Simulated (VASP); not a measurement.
# How biaxial strain in the (111) plane changes Al

Wanted: the elastic response of Al to biaxial strain in the (111) plane, with a fit that predicts a row left out.

Program: VASP 6.6.1. Level of theory: PBEsol; plane waves and PAW (Al), in the first sound run; inputs show where later runs differ. Results are calculated unless marked as measured.

## Step 1: Set-up

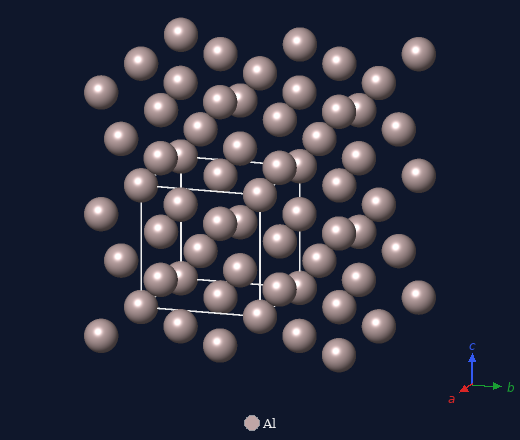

The cell as given, slightly off an axis (aluminium light grey). 2×2×2 cells are drawn. This picture shows the conventional cell, with its axes. Some periodic images of atoms are drawn too.

Structure file:

```xyz
1
Lattice="0.0000 2.0250 2.0250 2.0250 0.0000 2.0250 2.0250 2.0250 0.0000" Properties=species:S:1:pos:R:3 pbc="T T T"
Al    0.0000    0.0000    0.0000
```

## Step 2: Relax the crystal, PBEsol

The series starts from the cell that this level prefers, so that zero strain is near zero stress.

This step took 2 runs in a row; the last is shown.

Level: PBEsol; plane waves and PAW (Al).

INCAR

```
SYSTEM = Al
PREC = Accurate
ENCUT = 450
EDIFF = 1E-07
NELM = 120
ISMEAR = 1
SIGMA = 0.15
LREAL = .FALSE.
ALGO = Normal
GGA = PS
NBANDS = 7
LASPH = .TRUE.
LORBIT = 11
LWAVE = .FALSE.
LCHARG = .FALSE.
KPAR = 8
IBRION = 2
NSW = 40
ISIF = 3
EDIFFG = -0.005
POTIM = 0.4
```

POSCAR

```
Al
1.0
    0.0000000000      2.0077469266      2.0077469266
    2.0077469266      0.0000000000      2.0077469266
    2.0077469266      2.0077469266      0.0000000000
Al
1
Direct
    0.0000000000      0.0000000000      0.0000000000
```

KPOINTS

```
Automatic mesh
0
Gamma
25 25 25
0 0 0
```

Potentials, in the order of the species: Al (PBE family, release 64).

The run is started by

```sh
mpirun -np 8 vasp_std
```

Output:

```text
[banner, memory and clock lines left out]
running    8 mpi-ranks, on    1 nodes
[...]
|                                                                             |
|           W    W    AA    RRRRR   N    N  II  N    N   GGGG   !!!           |
|           W    W   A  A   R    R  NN   N  II  NN   N  G    G  !!!           |
|           W    W  A    A  R    R  N N  N  II  N N  N  G       !!!           |
|           W WW W  AAAAAA  RRRRR   N  N N  II  N  N N  G  GGG   !            |
|           WW  WW  A    A  R   R   N   NN  II  N   NN  G    G                |
|           W    W  A    A  R    R  N    N  II  N    N   GGGG   !!!           |
|                                                                             |
|     For optimal performance we recommend to set                             |
|       NCORE = 2 up to number-of-cores-per-socket                            |
|     NCORE specifies how many cores store one orbital (NPAR=cpu/NCORE).      |
|     This setting can greatly improve the performance of VASP for DFT.       |
[...]
|     You enforced a specific xc type in the INCAR file but a different       |
|     [... a line on the potential file left out ...]
|     I HOPE YOU KNOW WHAT YOU ARE DOING!                                     |
|                                                                             |

 LDA part: xc-table for (Slater+PW92), standard interpolation
 POSCAR, INCAR and KPOINTS ok, starting setup
[...]
entering main loop
       N       E                     dE             d eps       ncg     rms          rms(c)
DAV:   1    -0.280123152137E+01   -0.28012E+01   -0.78726E+02  6601   0.201E+02
DAV:   2    -0.411372034517E+01   -0.13125E+01   -0.12895E+01  8645   0.202E+01
DAV:   3    -0.412133603733E+01   -0.76157E-02   -0.76084E-02  8785   0.168E+00
DAV:   4    -0.412135099340E+01   -0.14956E-04   -0.14957E-04  9751   0.631E-02
[...]
DAV:   9    -0.409249865607E+01    0.70905E-06   -0.33328E-07  8610   0.292E-03    0.800E-04
DAV:  10    -0.409249842947E+01    0.22660E-06   -0.37079E-09  8799   0.412E-04    0.460E-04
DAV:  11    -0.409249842704E+01    0.24307E-08   -0.83727E-11  4452   0.523E-05
   1 F= -.40924984E+01 E0= -.40925286E+01  d E =-.409250E+01
[...]
reached required accuracy - stopping structural energy minimisation
```

Elapsed: 7 s, on 8 MPI ranks of Intel Xeon Platinum 8375C at 2.90GHz (Ice Lake), shared host; peak memory 1.1 GiB.

Lines that name or quote the potential files are left out of all logs, and their timing lines are given in words.

From OUTCAR (step 2):

```text
  Total       -0.0003737     -0.0003737     -0.0003737     -0.0000000      0.0000000      0.0000000
  in kB       -0.0369921     -0.0369921     -0.0369921     -0.0000000      0.0000000      0.0000000
  external PRESSURE =      -0.0369921 kB  Pullay stress =       0.0000000 kB

 POSITION                                       TOTAL-FORCE (eV/Angst)
 -----------------------------------------------------------------------------------
      0.00000      0.00000      0.00000         0.000000     -0.000000      0.000000
 -----------------------------------------------------------------------------------
    total drift:                                0.000000      0.000000     -0.000000

  FREE ENERGIE OF THE ION-ELECTRON SYSTEM (eV)
  ---------------------------------------------------
  free  energy   TOTEN  =        -4.0924984270 eV

  energy  without entropy=       -4.0925889665  energy(sigma->0) =       -4.09252861

 reached required accuracy - stopping structural energy minimisation

[... 3 further parts left out ...]
[key lines of the parts left out:]
E-fermi :   8.1912
```

Read from the output:

| Quantity | Value |
| --- | --- |
| energy(sigma→0) of the program | -4.0925 eV |
| stress, compression positive | 0.00 along [111], 0.00 across it (mean), GPa |
| volume | 16.187 Å³ |
| ionic steps | 1 |

## Step 3: Strain along the normal, PBEsol

One member in full: the plane is strained by -2 %, and the strain along the normal is moved by secant steps until the normal stress is under 0.012 GPa or five steps are spent; the atoms relax at each step.

This step took 3 runs, each at a new trial strain with the atoms of the one before; the last is shown.

Level: PBEsol; plane waves and PAW (Al).

Changes to INCAR since step 2:

```diff
@@ -15,7 +15,7 @@
 LCHARG = .FALSE.
-KPAR = 8
-IBRION = 2
-NSW = 40
-ISIF = 3
-EDIFFG = -0.005
-POTIM = 0.4
+KPAR = 2
+IBRION = 1
+NSW = 25
+ISIF = 2
+EDIFFG = -0.004
+POTIM = 0.3
```

POSCAR

```
Al
1.0
    0.0493250400      2.0169170280      2.0169170280
    2.0169170280      0.0493250400      2.0169170280
    2.0169170280      2.0169170280      0.0493250400
Al
1
Direct
    0.0000000000      0.0000000000      0.0000000000
```

KPOINTS is that of step 2.

The run is started by

```sh
mpirun -np 2 vasp_std
```

Output:

```text
[banner, memory and clock lines left out]
running    2 mpi-ranks, on    1 nodes
[...]
[... a notice as in an earlier step ...]

 LDA part: xc-table for (Slater+PW92), standard interpolation
 POSCAR, INCAR and KPOINTS ok, starting setup
[...]
entering main loop
       N       E                     dE             d eps       ncg     rms          rms(c)
DAV:   1    -0.266202051002E+01   -0.26620E+01   -0.79761E+02 21252   0.202E+02
DAV:   2    -0.410642333242E+01   -0.14444E+01   -0.13782E+01 27601   0.208E+01
DAV:   3    -0.411513026463E+01   -0.87069E-02   -0.87025E-02 28294   0.179E+00
DAV:   4    -0.411514672844E+01   -0.16464E-04   -0.16464E-04 30856   0.653E-02
[...]
DAV:   9    -0.408582165180E+01    0.72145E-06   -0.36831E-07 27755   0.314E-03    0.900E-04
DAV:  10    -0.408582147930E+01    0.17250E-06   -0.12318E-08 27930   0.503E-04    0.453E-04
DAV:  11    -0.408582146585E+01    0.13447E-07   -0.31224E-10 13797   0.120E-04
   1 F= -.40858215E+01 E0= -.40857858E+01  d E =-.408582E+01
 BRION: g(F)=  0.275E-66 g(S)=  0.000E+00
 reached required accuracy - stopping structural energy minimisation
```

Elapsed: 53 s, on 2 MPI ranks; peak memory 0.41 GiB; 85 s of CPU time.

Parts of OUTCAR (step 3):

```text
  Total        0.2203009      0.2203009      0.2203009     -0.1099401     -0.1099401     -0.1099401
  in kB       22.3285479     22.3285479     22.3285479    -11.1429554    -11.1429554    -11.1429554
  external PRESSURE =      22.3285479 kB  Pullay stress =       0.0000000 kB

 POSITION                                       TOTAL-FORCE (eV/Angst)
 -----------------------------------------------------------------------------------
      0.00000      0.00000      0.00000         0.000000      0.000000     -0.000000
 -----------------------------------------------------------------------------------
    total drift:                                0.000000      0.000000     -0.000000

  FREE ENERGIE OF THE ION-ELECTRON SYSTEM (eV)
  ---------------------------------------------------
  free  energy   TOTEN  =        -4.0858214659 eV

  energy  without entropy=       -4.0857144150  energy(sigma->0) =       -4.08578578

[... 1 part as in an earlier step ...]

[... 3 further parts left out ...]
[key lines of the parts left out:]
E-fermi :   8.4154
```

Read from the output:

| Property | Result |
| --- | --- |
| energy(sigma→0) of the program | -4.0858 eV |
| stress, compression positive | 0.00 along [111], 3.35 across it (mean), GPa |
| ionic steps | 1 |

## Step 4: The table

The other members went through these steps as far as the tables show, with the same cutoff and, step by step, the same mesh; 24 runs are not shown. The session took 0.76 core hours (wall time by ranks) on a shared machine.

```
in-plane strain (%)  strain along the normal (%)  in-plane stress, tension positive (GPa)  energy above the unstrained row (meV/atom)
             -2.000                        1.685                                   -3.347                                       6.743
             -1.500                        1.223                                   -2.487                                       3.805
             -1.000                        0.786                                        ?                                           ?
             -0.500                        0.387                                   -0.795                                       0.410
                  0                        0.000                                    0.004                                       0.000
              0.500                       -0.371                                    0.751                                       0.369
              1.000                       -0.706                                    1.482                                       1.511
              1.500                       -1.198                                    1.977                                       3.316
              2.000                       -1.688                                    2.433                                       5.526
```

## Step 5: Stress from the known rows

Fitting a parabola to the 8 known rows (e: strain in %) gives stress = − 0.1205 e² + 1.472 e + 0.02914 in GPa; the residuals are 0.052 GPa r.m.s.

At e = -1 this predicts -1.563 GPa.

## Step 6: The withheld row

The calculation gives -1.644 GPa, so the prediction is 0.081 GPa too high, within twice the residual of the fit.

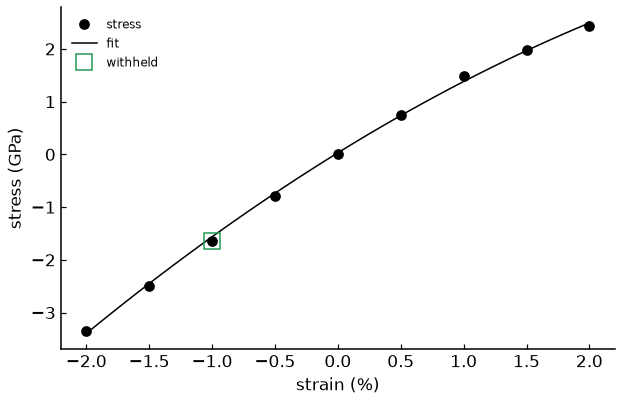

The rows, the fit and the withheld row.

Slopes at zero strain, from cubics through all rows: strain ratio -0.736, stress over strain 157 GPa.

## Step 7: What came out

```json
{
  "error of the predicted stress": "0.081 GPa",
  "ratio of normal to in-plane strain": "-0.736",
  "biaxial modulus": "157 GPa"
}
```

In words: As a check, the curvature of the energy gives 163 GPa for the same modulus (energy per volume = M × strain²), 4 % from the slope of the stress. These are static values: temperature and zero-point motion are left out. In a metal the slopes also depend on mesh and smearing, which were held through the series.

[Lines on the potential files, build, host, timing and source positions are cut from VASP's logs without a mark.]

[Logs are printed without paths, hosts, clocks, repeated set-up lines and the standing remarks that a program may print on its own settings, such as how far it seeks lower states.]

[Hosts, paths, dates, database ids (printed as entryN), source tags and the programs' standing remarks are cut or masked in the printed files.]

[In band tables of VASP the shares of atoms and orbitals are scaled to a sum of 1 inside the atoms' spheres.]
